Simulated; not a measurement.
# Cu on the B site in BAs: how the atoms around it move

Cu on the B site in BAs, a crystal with space group F4̄3m: charge state −2, in a supercell of 54 atoms whose total spin moment was set to 2 μB. The atoms were relaxed with r²SCAN.

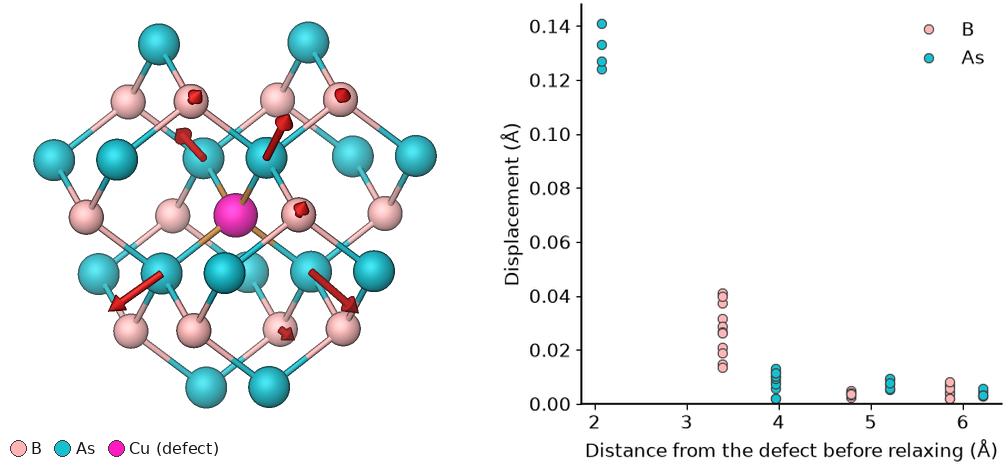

Left: the surroundings of the defect before relaxing, with arrows 11 times as long as the displacements. Right: how far each other atom moves.

The nearest neighbours of the Cu atom are four As. Their distance from it grows from 2.07 to 2.20 Å on average. The largest displacement of another atom is 0.14 Å; beyond 5.1 Å, half the shortest distance between a defect and its periodic image, no atom moves by more than 0.01 Å.

Cost of the run (relaxation of atoms, r2SCAN, spin-polarised, CuB26As27, 54 atoms, charge -2, k-mesh 2×2×2, cutoff 500 eV): 14 min of wall time on 8 threads of Arm Neoverse V2, shared host.
